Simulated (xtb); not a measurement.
**FeN3H6 (SMILES [NH2][Fe]([NH2])[NH2]): levels of theory compared**

We compute a comparison of 4 runs (GFN-FF, GFN2-xTB, GFN0-xTB, GFN1-xTB) of FeN3H6. 

Program for the calculation: xtb 6.7.1.

3 further runs of the same task are left out: 3 set aside as unsound or not needed.

## 1. The molecule

FeN3H6: 10 atoms, total charge 0, spin state sextet. SMILES: `[NH2][Fe]([NH2])[NH2]`. The shape comes from GFN2-xTB, which is rough for such elements, and wasn't checked as a minimum. This is one conformer, not always the lowest.

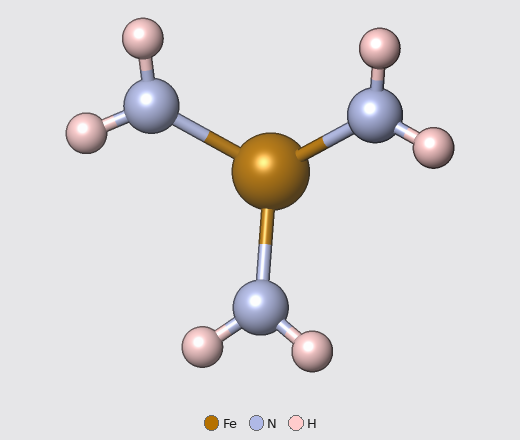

Viewed from a chosen angle; iron orange, nitrogen light blue, hydrogen pink.

## 2. Energy and forces at GFN-FF (run 1)

The input, input.xyz:

```xyz
10

Fe    -0.05853    -0.03485     0.59003
N      1.88686    -0.01472     0.24790
H      2.48329    -0.81562     0.06845
H      2.48175     0.80318     0.16426
N     -0.95136     1.64516     0.06161
H     -0.52662     2.56168    -0.03129
H     -1.92283     1.75669    -0.20990
N     -0.95051    -1.64085    -0.13577
H     -0.52388    -2.54151    -0.32348
H     -1.91819    -1.71915    -0.43181
```

Command:

```bash
$ xtb input.xyz --gff -c 0 -u 5 --grad --parallel 1 | tee out.txt
```

Standard output:

```text
* xtb version 6.7.1
[...]
         ::                     SUMMARY                     ::
         :::::::::::::::::::::::::::::::::::::::::::::::::::::
         :: total energy              -1.469619274666 Eh    ::
         :: gradient norm              0.053587186845 Eh/a0 ::
         ::.................................................::
         :: bond energy               -1.446330991453 Eh    ::
         :: angle energy               0.010232151892 Eh    ::
         :: torsion energy             0.002819481423 Eh    ::
         :: repulsion energy           0.051636602369 Eh    ::
         :: electrostat energy        -0.084706102484 Eh    ::
         :: dispersion energy         -0.003267647294 Eh    ::
         :: HB energy                 -0.000000017080 Eh    ::
         :: XB energy                  0.000000000000 Eh    ::
         :: bonded atm energy         -0.000002752039 Eh    ::
         :: external energy            0.000000000000 Eh    ::
         :: add. restraining           0.000000000000 Eh    ::
         :: total charge               0.000000000000 e     ::
[...]
molecular dipole:
                 x           y           z       tot (Debye)
 q only:        0.001       0.000      -0.013       0.033
           -------------------------------------------------
          | TOTAL ENERGY               -1.469619274666 Eh   |
          | GRADIENT NORM               0.053587186845 Eh/α |
           -------------------------------------------------
########################################################################
[WARNING] Runtime exception occurred
-1- gfnff_setup: Could not read topology file.
########################################################################
[...]
```

Standard error:

```text
normal termination of xtb
```

Wall time 0.021 s (1 thread of Intel Xeon Platinum 8375C at 2.90GHz (Ice Lake), shared host).

## 3. Energy and forces at GFN2-xTB (run 2)

The input, .CHRG:

```
0
```

The input, .UHF:

```
5
```

The input, mol.coord:

```
$coord
     -0.110605670074     -0.065856955443      1.114995105313  fe
      3.565648635511     -0.027816768554      0.468463106295  n
      4.692737988022     -1.541298421767      0.129351753231  h
      4.689827809790      1.517790228777      0.310406413231  h
     -1.797809845924      3.108901831189      0.116426026538  n
     -0.995167571750      4.840873618931     -0.059129530440  h
     -3.633622084214      3.319662985869     -0.396653513559  h
     -1.796203578718     -3.100757111592     -0.256568115940  n
     -0.989989722169     -4.802757842998     -0.611288606794  h
     -3.624853754996     -3.248722667150     -0.816002637875  h
$end
```

Command:

```bash
$ xtb --gfn 2 --grad --json -- mol.coord | tee run.log
```

Standard output:

```text
* xtb version 6.7.1
[...]
          :  # basis functions                  28          :
[...]
          :  # electrons                        29          :
[...]
          :  Hamiltonian                  GFN2-xTB          :
[...]
          :  net charge                          0          :
          :  unpaired electrons                  5          :
[...]
   *** convergence criteria satisfied after 18 iterations ***
[...]
         ::                     SUMMARY                     ::
         :::::::::::::::::::::::::::::::::::::::::::::::::::::
         :: total energy             -14.775486343040 Eh    ::
         :: gradient norm              0.000982957967 Eh/a0 ::
         :: HOMO-LUMO gap              7.466013505765 eV    ::
         ::.................................................::
         :: SCC energy               -14.889204317162 Eh    ::
         :: -> isotropic ES            0.032680239696 Eh    ::
         :: -> anisotropic ES          0.006731149438 Eh    ::
         :: -> anisotropic XC          0.010321733973 Eh    ::
         :: -> dispersion             -0.002457622217 Eh    ::
         :: repulsion energy           0.113717974122 Eh    ::
         :: add. restraining           0.000000000000 Eh    ::
         :: total charge               0.000000000081 e     ::
         :::::::::::::::::::::::::::::::::::::::::::::::::::::
[...]
        17        1.0000           -0.3070016              -8.3539 (HOMO)
        18                         -0.0326307              -0.8879 (LUMO)
[...]
     #   Z          covCN         q      C6AA      α(0)
     1  26 fe       2.314     0.551     5.153     7.322
     2   7 n        2.491    -0.467    32.356     8.447
     3   1 h        0.860     0.141     1.461     1.893
     4   1 h        0.860     0.141     1.461     1.893
     5   7 n        2.491    -0.467    32.355     8.447
     6   1 h        0.860     0.141     1.460     1.893
     7   1 h        0.860     0.141     1.461     1.893
     8   7 n        2.491    -0.467    32.355     8.447
     9   1 h        0.860     0.142     1.460     1.893
    10   1 h        0.860     0.141     1.461     1.894
[...]
molecular dipole:
                 x           y           z       tot (Debye)
 q only:       -0.028      -0.015       0.257
   full:       -0.025      -0.012       0.204       0.524
molecular quadrupole (traceless):
[...]
          | TOTAL ENERGY              -14.775486343040 Eh   |
          | GRADIENT NORM               0.000982957967 Eh/α |
          | HOMO-LUMO GAP               7.466013505765 eV   |
           -------------------------------------------------
[...]
```

Standard error:

```text
normal termination of xtb
```

It took 0.034 s on 1 thread of Intel Xeon Platinum 8375C at 2.90GHz (Ice Lake), shared host.

Run 3 isn't shown in full; the table further down has it.

## 4. Energy and forces at GFN1-xTB (run 4)

.CHRG is that of step 3.

.UHF is that of step 3.

The input, struc.xyz:

```xyz
10
Fe(NH2)3
Fe    -0.05853    -0.03485     0.59003
N      1.88686    -0.01472     0.24790
H      2.48329    -0.81562     0.06845
H      2.48175     0.80318     0.16426
N     -0.95136     1.64516     0.06161
H     -0.52662     2.56168    -0.03129
H     -1.92283     1.75669    -0.20990
N     -0.95051    -1.64085    -0.13577
H     -0.52388    -2.54151    -0.32348
H     -1.91819    -1.71915    -0.43181
```

Command:

```bash
$ xtb struc.xyz --json --gfn1 --grad > run.log 2> xtb.err
```

Standard output:

```text
* xtb version 6.7.1
[...]
          :  # basis functions                  34          :
[...]
          :  # electrons                        29          :
[...]
          :  Hamiltonian                  GFN1-xTB          :
[...]
          :  net charge                          0          :
          :  unpaired electrons                  5          :
[...]
   *** convergence criteria satisfied after 31 iterations ***
[...]
         ::                     SUMMARY                     ::
         :::::::::::::::::::::::::::::::::::::::::::::::::::::
         :: total energy             -15.681457869253 Eh    ::
         :: gradient norm              0.029457688074 Eh/a0 ::
         :: HOMO-LUMO gap              5.510032634570 eV    ::
         ::.................................................::
         :: SCC energy               -15.790823334109 Eh    ::
         :: -> electrostatic           0.054803529812 Eh    ::
         :: repulsion energy           0.111976086796 Eh    ::
         :: dispersion energy         -0.002610621940 Eh    ::
         :: halogen bond corr.         0.000000000000 Eh    ::
         :: add. restraining           0.000000000000 Eh    ::
         :: total charge               0.000000000002 e     ::
         :::::::::::::::::::::::::::::::::::::::::::::::::::::
[...]
        17        1.0000           -0.3716994             -10.1145 (HOMO)
        18                         -0.1692094              -4.6044 (LUMO)
[...]
     #   Z sym  total        # sym  WBO       # sym  WBO       # sym  WBO
 ---------------------------------------------------------------------------
     1  26 Fe   3.647 --     5 N    1.167     8 N    1.166     2 N    1.166
     2   7 N    3.098 --     1 Fe   1.166     3 H    0.931     4 H    0.931
     3   1 H    0.961 --     2 N    0.931
     4   1 H    0.961 --     2 N    0.931
     5   7 N    3.099 --     1 Fe   1.167     7 H    0.931     6 H    0.931
     6   1 H    0.961 --     5 N    0.931
     7   1 H    0.961 --     5 N    0.931
     8   7 N    3.098 --     1 Fe   1.166    10 H    0.931     9 H    0.931
     9   1 H    0.961 --     8 N    0.931
    10   1 H    0.961 --     8 N    0.931
 ---------------------------------------------------------------------------
[...]
          | TOTAL ENERGY              -15.681457869253 Eh   |
          | GRADIENT NORM               0.029457688074 Eh/α |
          | HOMO-LUMO GAP               5.510032634570 eV   |
           -------------------------------------------------
[...]
```

Standard error:

```text
normal termination of xtb
```

Run time: 0.038 s. Hardware: 1 thread of Intel Xeon Platinum 8375C at 2.90GHz (Ice Lake), shared host.

## 5. The series

```tsv
run	level	energy (Eh)	dipole moment (D)	dispersion energy (kJ/mol)	largest force (eV/Å)	wall time
1	GFN-FF	-1.469619	0.03	-8.58	1.238	0.021 s
2	GFN2-xTB	-14.775486	0.52	-6.45	0.035	0.034 s
3	GFN0-xTB	-15.240761	3.00	-5.30	1.040	0.03 s
4	GFN1-xTB	-15.681458	0.72	-6.85	1.000	0.038 s
```

## 6. Outcome

```
                          quantity         value
               run 4: total energy  -15.68146 Eh
              run 4: dipole moment        0.72 D
run 4: HOMO energy (partly filled)     -10.11 eV
                run 4: LUMO energy      -4.60 eV
          run 4: dispersion energy  -6.85 kJ/mol
   run 4: largest force on an atom    1.000 eV/Å
```

**Reading.** The dipole moment (its size) runs from 0.03 D (GFN-FF) to 3.00 D (GFN0-xTB). The two dipoles point in opposite directions. Force-field and semi-empirical energies have zeros of their own, so their totals don't compare. All runs together took 0.12 s, the longest 0.038 s.
